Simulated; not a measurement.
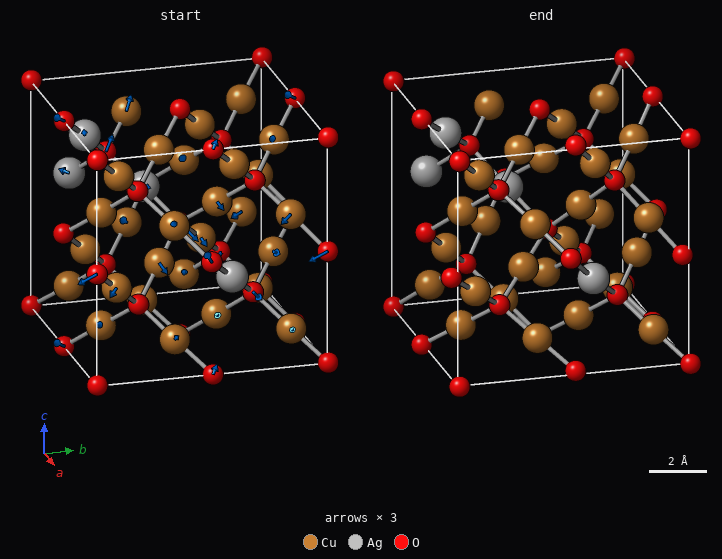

The structure of solid Cu28Ag4O16 (a generated structure) before (left) and after (right) a relaxation, at one scale. The blue arrows give the displacements, 3 times their true length.

Style: ball-and-stick. Shown: the cell of the calculation (origin shifted), from a free direction.

All numbers below come from DFT, PBEsol, PAW, plane waves. Set-up: plane-wave cutoff 420 eV; k-point mesh 1 × 1 × 1; mesh shifted by (0.25, 0.25, 0.25); no spin polarisation; cell relaxed at fixed shape; force threshold 0.03 eV/Å; at most 80 steps.

What changed between the two?

Answer. The atom that moves furthest relative to the cell is an O atom (0.34 Å along [1 1 −1]). Largest moves by element: O 0.34 Å, Cu 0.24 Å, Ag 0.16 Å. Cell: a = b = c 8.561 → 8.568 Å (+0.1 %). Volume +0.2 %. Some distances before and after: Ag–O 1.843 → 2.117 Å, Ag–O 1.824 → 2.076 Å, Ag–O 1.842 → 2.054 Å, Ag–O 1.917 → 2.116 Å. Among the angles between lasting bonds that change: Cu–O–Cu 110.5° → 99.5°, Cu–O–Cu 113.2° → 102.4°, Ag–O–Ag 111.7° → 102.9°. The space group stays P1 (No. 1). Over 5 geometry steps the energy falls by 62.6 meV per atom. Largest force component: 3.2 eV/Å at the start, 0.014 eV/Å at the end. The pressure goes from 1.59 to 0.03 GPa. Cost: 17 s on 1 × NVIDIA H100 80GB HBM3 with 2 threads of AMD EPYC 7R13 Processor, peak memory 1.2 GiB.
